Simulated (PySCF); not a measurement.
# Run report: Si4NH11, geometry relaxation

- system: Si4NH11, SMILES [SiH3]N[SiH]([SiH3])[SiH3]
- method: PBE0-D3(BJ)/def2-SVP geometry optimisation, gas phase (PySCF 2.14.0)

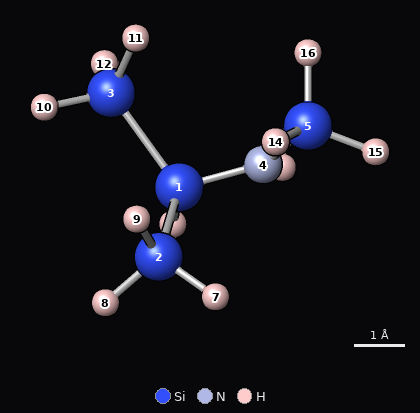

The input geometry (ball-and-stick view, seen at a tilt; atoms are numbered from 1 in the order of the input). Bond lengths as drawn: H–N 0.98 Å, H–Si 1.45 to 1.49 Å, N–Si 1.70 to 1.75 Å and Si–Si 2.32 to 2.35 Å.

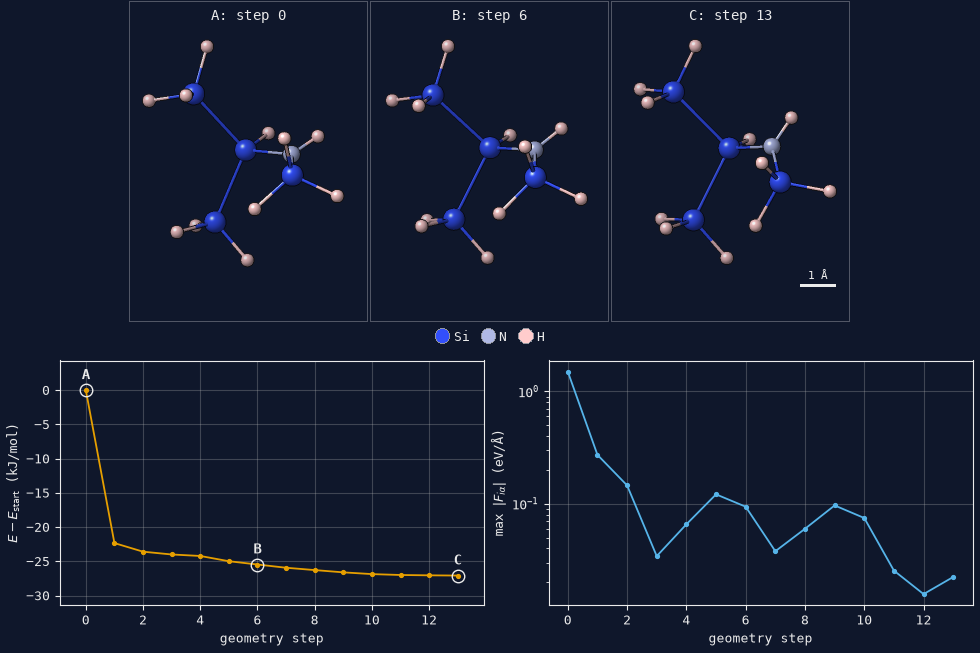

Frames of the relaxation (ball-and-stick view, seen at a tilt) above the curves, on which the letters mark them (steps are counted from 0).

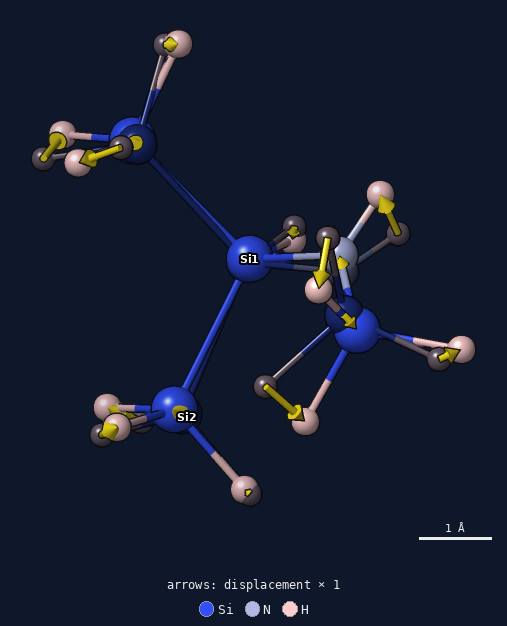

Start (faint) and end (solid) with the displacements as yellow arrows, at true length (ball-and-stick view, seen at a tilt). The two geometries are laid on each other by the best rigid fit. Over 13 geometry steps the energy falls by 27.1 kJ/mol. Largest force component: 1.5 eV/Å at the start, 0.022 eV/Å at the end. The atom that moves furthest after the best rigid fit is H10 (0.92 Å). Largest moves by element: H 0.92 Å, Si 0.34 Å, N 0.27 Å. Among the contacts that change: Si2–H8 1.449 → 1.497 Å, Si3–H10 1.455 → 1.497 Å, N4–Si5 1.700 → 1.740 Å, N4–H13 0.981 → 1.018 Å. Among the angles that change: N4–Si1–H6 102.2° → 110.0°, Si2–Si1–Si3 115.6° → 108.8°, Si1–Si3–H12 115.8° → 110.5°. (Atoms are counted from 1 in the order of the input.)

The input that produced these results follows, with the program's output.

### Input file
```
{"job": {"xc": "PBE0", "basis": "def2-SVP", "d3": "d3bj", "grid": 2, "kind": "geom", "shake": 0.01}, "charge": 0, "multiplicity": 1}
Si    -0.467574    -0.164112    -0.834026
Si    -1.887485    -1.193164     0.686222
Si    -0.542667     2.182791    -0.863236
N      1.171361    -0.729333    -0.567853
Si     2.122495    -0.652267     0.838668
H     -0.745751    -0.643287    -2.210598
H     -1.460656    -2.523634     1.138837
H     -3.216747    -1.345923     0.129639
H     -2.053460    -0.379504     1.925848
H     -1.887245     2.671703    -0.597770
H      0.315249     2.778577     0.193896
H     -0.093122     2.819745    -2.103365
H      1.619946    -0.947167    -1.412214
H      1.181392    -0.620701     1.986270
H      2.975996    -1.844428     0.852429
H      2.956814     0.579389     0.859397
```

The first line tells a small driver script what to run in PySCF; the rest is the geometry in Å.

Launch command:
```bash
OMP_NUM_THREADS=1 python <driver script> task.json out
```

### Output
```
step   0  E = -1218.39524782  max force = 0.029229
step   1  E = -1218.40375580  max force = 0.005305
step   2  E = -1218.40423463  max force = 0.002836
step   3  E = -1218.40438997  max force = 0.000665
step   4  E = -1218.40447301  max force = 0.001278
step   5  E = -1218.40476513  max force = 0.002361
step   6  E = -1218.40494870  max force = 0.001831
step   7  E = -1218.40512860  max force = 0.000735
step   8  E = -1218.40525766  max force = 0.001166
step   9  E = -1218.40538475  max force = 0.001880
step  10  E = -1218.40548195  max force = 0.001452
step  11  E = -1218.40553171  max force = 0.000495
step  12  E = -1218.40555041  max force = 0.000306
step  13  E = -1218.40556302  max force = 0.000433
optimisation converged
```

### Trajectory as extended XYZ (Å, eV, eV/Å), 14 frames, from step=0 to step=13
```
16
Properties=species:S:1:pos:R:3:forces:R:3 step=0 energy=-33154.22341
Si   -0.4676   -0.1641   -0.8340    0.6324  -0.0656  -0.2306
Si   -1.8875   -1.1932    0.6862    0.0992   0.4383   0.6738
Si   -0.5427    2.1828   -0.8632    0.2188  -0.1025   0.4337
N     1.1714   -0.7293   -0.5678   -1.5030   0.4033   0.5697
Si    2.1225   -0.6523    0.8387    0.2045   0.3241   0.3464
H    -0.7458   -0.6433   -2.2106   -0.3072  -0.0574  -0.2419
H    -1.4607   -2.5236    1.1388    0.3692  -0.4625  -0.0269
H    -3.2168   -1.3459    0.1296   -0.8546  -0.0383  -0.4747
H    -2.0535   -0.3795    1.9259    0.0580   0.1471   0.0628
H    -1.8873    2.6717   -0.5978   -0.8366   0.2286   0.1103
H     0.3152    2.7786    0.1939    0.1811  -0.1078   0.2626
H    -0.0931    2.8197   -2.1034    0.2044   0.0243  -0.6517
H     1.6200   -0.9472   -1.4122    0.9353  -0.4498  -1.4957
H     1.1814   -0.6207    1.9863   -0.0623  -0.0163   0.2180
H     2.9760   -1.8444    0.8524    0.4313  -0.3695   0.2356
H     2.9568    0.5794    0.8594    0.2295   0.1039   0.2085
16
Properties=species:S:1:pos:R:3:forces:R:3 step=1 energy=-33154.45493
Si   -0.4306   -0.1956   -0.8814   -0.1357   0.0820   0.0385
Si   -1.9138   -1.1094    0.7054    0.1809  -0.0796  -0.0067
Si   -0.6332    2.1559   -0.8232    0.1370  -0.0769  -0.0703
N     1.2188   -0.7332   -0.6206   -0.0747   0.0261  -0.1853
Si    2.1754   -0.6485    0.8216    0.1355  -0.0017   0.2728
H    -0.8253   -0.6767   -2.2461   -0.0074  -0.0089   0.0400
H    -1.4086   -2.4659    1.0869   -0.0768  -0.0140   0.0450
H    -3.2763   -1.2319    0.1069   -0.0485  -0.0003  -0.0325
H    -2.0220   -0.2601    1.9307    0.0305   0.0076   0.0137
H    -2.0333    2.6157   -0.5707   -0.0445  -0.0358  -0.0116
H     0.2365    2.6760    0.2809   -0.0115   0.0129  -0.0163
H    -0.1652    2.7313   -2.1240    0.0127   0.0821   0.0362
H     1.7100   -0.9705   -1.4782    0.0360  -0.0010  -0.0027
H     1.2210   -0.6271    1.9754    0.0062   0.0111  -0.0456
H     3.0807   -1.8363    0.9335   -0.0674   0.0046  -0.0363
H     3.0541    0.5645    0.9245   -0.0722  -0.0081  -0.0392
16
Properties=species:S:1:pos:R:3:forces:R:3 step=2 energy=-33154.46796
Si   -0.4262   -0.2010   -0.9000   -0.0822   0.0296  -0.0593
Si   -1.8675   -1.1268    0.7175    0.0628  -0.0224   0.0061
Si   -0.5993    2.1502   -0.8262    0.0318  -0.0324  -0.0403
N     1.2229   -0.7454   -0.6634   -0.0484   0.0225  -0.0334
Si    2.1153   -0.6321    0.8216    0.1458  -0.0435   0.0495
H    -0.8490   -0.6740   -2.2571   -0.0286  -0.0144   0.0069
H    -1.3877   -2.4946    1.0907   -0.0335  -0.0008   0.0096
H    -3.2491   -1.2247    0.1515   -0.0080   0.0076  -0.0056
H    -1.9300   -0.2810    1.9494    0.0121  -0.0016   0.0046
H    -2.0002    2.6009   -0.5535   -0.0184  -0.0139  -0.0119
H     0.2784    2.6568    0.2767   -0.0051   0.0045   0.0055
H    -0.1442    2.7611   -2.1157    0.0132   0.0302   0.0254
H     1.7323   -0.9808   -1.5113    0.0074   0.0237   0.0476
H     1.1075   -0.6067    1.9259   -0.0144   0.0072  -0.0136
H     3.0210   -1.8112    0.9791   -0.0159  -0.0061   0.0082
H     2.9637    0.5975    0.9366   -0.0187   0.0097   0.0006
16
Properties=species:S:1:pos:R:3:forces:R:3 step=3 energy=-33154.47218
Si   -0.4302   -0.1987   -0.9066    0.0187  -0.0024  -0.0052
Si   -1.8600   -1.1269    0.7191   -0.0054   0.0158   0.0108
Si   -0.6032    2.1509   -0.8378   -0.0238  -0.0011  -0.0078
N     1.2213   -0.7353   -0.6576   -0.0010   0.0072   0.0001
Si    2.1244   -0.6406    0.8266   -0.0275  -0.0129  -0.0342
H    -0.8543   -0.6780   -2.2608   -0.0112  -0.0225   0.0049
H    -1.3998   -2.4989    1.0997   -0.0045  -0.0002  -0.0117
H    -3.2463   -1.2134    0.1590    0.0082   0.0110   0.0084
H    -1.9090   -0.2774    1.9496    0.0056  -0.0045   0.0017
H    -2.0136    2.5854   -0.5821   -0.0010   0.0001  -0.0138
H     0.2537    2.6593    0.2805   -0.0071  -0.0056   0.0138
H    -0.1345    2.7844   -2.1112    0.0124  -0.0005   0.0086
H     1.7352   -0.9656   -1.5032    0.0213   0.0153  -0.0044
H     1.1135   -0.6174    1.9271   -0.0022   0.0007   0.0190
H     3.0196   -1.8279    0.9723    0.0043  -0.0050   0.0050
H     2.9709    0.5884    0.9472    0.0133   0.0044   0.0046
16
Properties=species:S:1:pos:R:3:forces:R:3 step=4 energy=-33154.47444
Si   -0.4290   -0.1979   -0.9121    0.0506  -0.0191  -0.0002
Si   -1.8513   -1.1206    0.7225   -0.0227   0.0272   0.0166
Si   -0.6109    2.1498   -0.8461   -0.0361   0.0130   0.0069
N     1.2244   -0.7283   -0.6590    0.0129   0.0031   0.0131
Si    2.1250   -0.6491    0.8289   -0.0657  -0.0034  -0.0394
H    -0.8548   -0.6853   -2.2633   -0.0060  -0.0205   0.0089
H    -1.4046   -2.4970    1.1014    0.0062  -0.0049  -0.0156
H    -3.2421   -1.1936    0.1720    0.0055   0.0116   0.0073
H    -1.8840   -0.2708    1.9534    0.0040  -0.0051   0.0008
H    -2.0290    2.5728   -0.6123    0.0052   0.0046  -0.0133
H     0.2236    2.6581    0.2893   -0.0110  -0.0081   0.0131
H    -0.1245    2.7959   -2.1060    0.0129  -0.0094  -0.0009
H     1.7449   -0.9496   -1.5031    0.0131   0.0176  -0.0125
H     1.1117   -0.6338    1.9283    0.0076  -0.0014   0.0086
H     3.0161   -1.8405    0.9654    0.0090  -0.0013   0.0042
H     2.9726    0.5782    0.9625    0.0143  -0.0041   0.0024
16
Properties=species:S:1:pos:R:3:forces:R:3 step=5 energy=-33154.48239
Si   -0.4180   -0.1956   -0.9319    0.1144  -0.0556   0.0172
Si   -1.8143   -1.0827    0.7416   -0.0529   0.0403   0.0304
Si   -0.6535    2.1438   -0.8831   -0.0549   0.0443   0.0345
N     1.2436   -0.6944   -0.6647    0.0496  -0.0169   0.0373
Si    2.1273   -0.6938    0.8371   -0.1214   0.0124  -0.0249
H    -0.8476   -0.7242   -2.2667    0.0007  -0.0064   0.0137
H    -1.4270   -2.4802    1.1049    0.0261  -0.0145  -0.0209
H    -3.2230   -1.0870    0.2347   -0.0026   0.0104  -0.0006
H    -1.7699   -0.2367    1.9748   -0.0003  -0.0065  -0.0015
H    -2.1006    2.5182   -0.7703    0.0174   0.0164  -0.0082
H     0.0607    2.6526    0.3321   -0.0191  -0.0079   0.0056
H    -0.0759    2.8352   -2.0779    0.0153  -0.0305  -0.0241
H     1.7924   -0.8638   -1.5035   -0.0224   0.0289  -0.0344
H     1.1064   -0.7301    1.9304    0.0192  -0.0050  -0.0173
H     3.0103   -1.8964    0.9233    0.0178   0.0098   0.0006
H     2.9771    0.5231    1.0409    0.0132  -0.0191  -0.0073
16
Properties=species:S:1:pos:R:3:forces:R:3 step=6 energy=-33154.48739
Si   -0.4058   -0.1938   -0.9382    0.0942  -0.0503   0.0290
Si   -1.7910   -1.0498    0.7601   -0.0383   0.0240   0.0254
Si   -0.6889    2.1401   -0.9111   -0.0418   0.0399   0.0289
N     1.2614   -0.6670   -0.6657    0.0538  -0.0252   0.0319
Si    2.1309   -0.7327    0.8422   -0.0930   0.0091  -0.0006
H    -0.8370   -0.7543   -2.2593   -0.0044   0.0049   0.0088
H    -1.4471   -2.4631    1.1055    0.0211  -0.0129  -0.0152
H    -3.2082   -0.9980    0.2814   -0.0044   0.0066  -0.0062
H    -1.6908   -0.2130    1.9962   -0.0020  -0.0060  -0.0005
H    -2.1479    2.4830   -0.9044    0.0156   0.0166  -0.0047
H    -0.0786    2.6536    0.3578   -0.0167   0.0001  -0.0022
H    -0.0378    2.8509   -2.0555    0.0151  -0.0314  -0.0253
H     1.8267   -0.7851   -1.5027   -0.0342   0.0332  -0.0348
H     1.1058   -0.8243    1.9277    0.0147  -0.0036  -0.0238
H     3.0196   -1.9341    0.8809    0.0139   0.0120  -0.0013
H     2.9766    0.4756    1.1067    0.0066  -0.0172  -0.0095
16
Properties=species:S:1:pos:R:3:forces:R:3 step=7 energy=-33154.49228
Si   -0.3902   -0.1894   -0.9326    0.0136  -0.0212   0.0378
Si   -1.7686   -1.0125    0.7878    0.0046  -0.0092   0.0046
Si   -0.7297    2.1385   -0.9456   -0.0029   0.0136   0.0081
N     1.2838   -0.6313   -0.6612    0.0350  -0.0183   0.0066
Si    2.1374   -0.7831    0.8474   -0.0165  -0.0036   0.0205
H    -0.8252   -0.7844   -2.2372   -0.0144   0.0134  -0.0017
H    -1.4735   -2.4438    1.1050    0.0034  -0.0035  -0.0021
H    -3.1897   -0.8947    0.3335   -0.0034   0.0008  -0.0099
H    -1.6112   -0.1953    2.0303   -0.0026  -0.0044   0.0024
H    -2.1891    2.4522   -1.0724    0.0060   0.0086  -0.0036
H    -0.2476    2.6694    0.3701   -0.0074   0.0133  -0.0088
H     0.0089    2.8518   -2.0345    0.0099  -0.0200  -0.0145
H     1.8608   -0.6744   -1.4979   -0.0251   0.0293  -0.0170
H     1.1074   -0.9596    1.9158    0.0005  -0.0007  -0.0153
H     3.0465   -1.9700    0.8194    0.0027   0.0075  -0.0030
H     2.9679    0.4147    1.1939   -0.0035  -0.0055  -0.0042
16
Properties=species:S:1:pos:R:3:forces:R:3 step=8 energy=-33154.49580
Si   -0.3799   -0.1822   -0.9174   -0.0599   0.0050   0.0352
Si   -1.7517   -0.9891    0.8160    0.0353  -0.0288  -0.0155
Si   -0.7580    2.1413   -0.9776    0.0311  -0.0129  -0.0060
N     1.3005   -0.5969   -0.6524    0.0052   0.0002  -0.0169
Si    2.1417   -0.8269    0.8515    0.0428  -0.0135   0.0199
H    -0.8226   -0.7998   -2.2091   -0.0184   0.0134  -0.0085
H    -1.4943   -2.4341    1.1050   -0.0096   0.0053   0.0069
H    -3.1724   -0.8207    0.3760   -0.0014  -0.0037  -0.0080
H    -1.5560   -0.1953    2.0677   -0.0020  -0.0023   0.0038
H    -2.2066    2.4369   -1.2151   -0.0029  -0.0005  -0.0048
H    -0.3779    2.7019    0.3585    0.0032   0.0198  -0.0098
H     0.0511    2.8380   -2.0273    0.0021  -0.0064  -0.0030
H     1.8820   -0.5653   -1.4869   -0.0013   0.0185   0.0058
H     1.1065   -1.0916    1.8945   -0.0090  -0.0003  -0.0001
H     3.0781   -1.9894    0.7600   -0.0055   0.0008  -0.0034
H     2.9476    0.3613    1.2784   -0.0098   0.0052   0.0044
16
Properties=species:S:1:pos:R:3:forces:R:3 step=9 energy=-33154.49925
Si   -0.3764   -0.1715   -0.8953   -0.0967   0.0202   0.0208
Si   -1.7371   -0.9768    0.8459    0.0416  -0.0305  -0.0267
Si   -0.7760    2.1479   -1.0112    0.0489  -0.0296  -0.0104
N     1.3112   -0.5589   -0.6389   -0.0267   0.0213  -0.0298
Si    2.1432   -0.8685    0.8551    0.0685  -0.0152   0.0063
H    -0.8302   -0.8038   -2.1768   -0.0142   0.0065  -0.0094
H    -1.5107   -2.4325    1.1057   -0.0140   0.0097   0.0097
H    -3.1560   -0.7681    0.4165    0.0006  -0.0066  -0.0016
H    -1.5136   -0.2097    2.1093    0.0001   0.0003   0.0031
H    -2.2069    2.4315   -1.3477   -0.0078  -0.0075  -0.0050
H    -0.4803    2.7520    0.3267    0.0115   0.0176  -0.0070
H     0.0957    2.8123   -2.0321   -0.0051   0.0055   0.0045
H     1.8947   -0.4474   -1.4653    0.0246   0.0049   0.0241
H     1.1040   -1.2314    1.8628   -0.0112  -0.0022   0.0132
H     3.1136   -1.9953    0.6969   -0.0085  -0.0050  -0.0031
H     2.9127    0.3084    1.3699   -0.0117   0.0106   0.0112
16
Properties=species:S:1:pos:R:3:forces:R:3 step=10 energy=-33154.50190
Si   -0.3818   -0.1606   -0.8754   -0.0747   0.0214  -0.0012
Si   -1.7282   -0.9776    0.8683    0.0209  -0.0161  -0.0195
Si   -0.7786    2.1561   -1.0378    0.0370  -0.0261  -0.0087
N     1.3119   -0.5268   -0.6250   -0.0388   0.0265  -0.0211
Si    2.1399   -0.8967    0.8579    0.0499  -0.0103  -0.0082
H    -0.8457   -0.7976   -2.1519   -0.0041  -0.0033  -0.0044
H    -1.5165   -2.4388    1.1066   -0.0090   0.0072   0.0053
H    -3.1471   -0.7503    0.4473    0.0020  -0.0064   0.0049
H    -1.4909   -0.2310    2.1415    0.0022   0.0020   0.0005
H    -2.1945    2.4365   -1.4347   -0.0071  -0.0072  -0.0017
H    -0.5240    2.8036    0.2878    0.0133   0.0073  -0.0028
H     0.1319    2.7826   -2.0494   -0.0073   0.0091   0.0052
H     1.8979   -0.3526   -1.4388    0.0344  -0.0030   0.0268
H     1.1010   -1.3423    1.8323   -0.0055  -0.0037   0.0159
H     3.1414   -1.9868    0.6472   -0.0054  -0.0061  -0.0019
H     2.8713    0.2703    1.4456   -0.0081   0.0086   0.0110
16
Properties=species:S:1:pos:R:3:forces:R:3 step=11 energy=-33154.50325
Si   -0.3910   -0.1538   -0.8666   -0.0218   0.0111  -0.0149
Si   -1.7261   -0.9837    0.8771   -0.0026  -0.0004  -0.0028
Si   -0.7721    2.1618   -1.0519    0.0087  -0.0086  -0.0070
N     1.3059   -0.5092   -0.6157   -0.0254   0.0142  -0.0018
Si    2.1346   -0.9076    0.8605    0.0102  -0.0063  -0.0108
H    -0.8588   -0.7906   -2.1427    0.0041  -0.0087   0.0013
H    -1.5128   -2.4455    1.1077   -0.0013   0.0017  -0.0011
H    -3.1473   -0.7585    0.4626    0.0019  -0.0029   0.0060
H    -1.4857   -0.2443    2.1540    0.0031   0.0020  -0.0014
H    -2.1835    2.4463   -1.4625   -0.0027  -0.0010   0.0029
H    -0.5159    2.8338    0.2611    0.0092  -0.0028   0.0010
H     0.1480    2.7631   -2.0701   -0.0049   0.0045   0.0014
H     1.8971   -0.3051   -1.4186    0.0230  -0.0012   0.0148
H     1.1001   -1.3996    1.8182    0.0012  -0.0024   0.0081
H     3.1548   -1.9741    0.6216   -0.0004  -0.0025  -0.0007
H     2.8405    0.2552    1.4870   -0.0021   0.0033   0.0048
16
Properties=species:S:1:pos:R:3:forces:R:3 step=12 energy=-33154.50376
Si   -0.3959   -0.1512   -0.8672    0.0095  -0.0010  -0.0157
Si   -1.7251   -0.9850    0.8786   -0.0111   0.0063   0.0054
Si   -0.7687    2.1637   -1.0587   -0.0071   0.0039  -0.0047
N     1.3017   -0.5017   -0.6112   -0.0070   0.0048   0.0089
Si    2.1300   -0.9120    0.8626   -0.0116  -0.0046  -0.0047
H    -0.8625   -0.7905   -2.1427    0.0062  -0.0084   0.0034
H    -1.5076   -2.4459    1.1093    0.0017  -0.0012  -0.0037
H    -3.1486   -0.7649    0.4699    0.0002   0.0001   0.0038
H    -1.4818   -0.2444    2.1543    0.0028   0.0010  -0.0012
H    -2.1809    2.4518   -1.4648    0.0008   0.0030   0.0053
H    -0.5021    2.8404    0.2497    0.0048  -0.0059   0.0022
H     0.1491    2.7582   -2.0829   -0.0027  -0.0002  -0.0025
H     1.8991   -0.2869   -1.4069    0.0071   0.0026   0.0034
H     1.0989   -1.4250    1.8136    0.0033  -0.0008   0.0005
H     3.1589   -1.9673    0.6117    0.0020   0.0009  -0.0003
H     2.8234    0.2490    1.5064    0.0010  -0.0005  -0.0001
16
Properties=species:S:1:pos:R:3:forces:R:3 step=13 energy=-33154.50410
Si   -0.3978   -0.1497   -0.8702    0.0223  -0.0108  -0.0110
Si   -1.7227   -0.9814    0.8800   -0.0121   0.0086   0.0063
Si   -0.7690    2.1641   -1.0669   -0.0117   0.0092  -0.0016
N     1.3001   -0.4939   -0.6067    0.0089   0.0012   0.0127
Si    2.1251   -0.9191    0.8649   -0.0190  -0.0038   0.0024
H    -0.8615   -0.7956   -2.1435    0.0058  -0.0058   0.0035
H    -1.5040   -2.4419    1.1119    0.0014  -0.0024  -0.0034
H    -3.1482   -0.7628    0.4787   -0.0013   0.0024   0.0012
H    -1.4727   -0.2384    2.1530    0.0024  -0.0004  -0.0002
H    -2.1821    2.4543   -1.4687    0.0022   0.0040   0.0061
H    -0.4959    2.8408    0.2403    0.0015  -0.0052   0.0017
H     0.1466    2.7572   -2.0938   -0.0014  -0.0028  -0.0051
H     1.9041   -0.2666   -1.3940   -0.0066   0.0049  -0.0050
H     1.0964   -1.4550    1.8061    0.0028   0.0005  -0.0046
H     3.1637   -1.9620    0.6019    0.0025   0.0027  -0.0001
H     2.8059    0.2382    1.5288    0.0023  -0.0024  -0.0030
```

### Results in brief

| quantity | value |
| --- | --- |
| outcome | converged |
| total energy | −1218.405563 hartree |
| dipole moment | 1.05 D |
| point group | C1 |
| hardware | 1 CPU thread, shared host |
| wall time | 91 s |
| peak memory | 0.76 GiB |

Hardware: one thread of AMD EPYC 9R45. The machine was shared with other jobs.
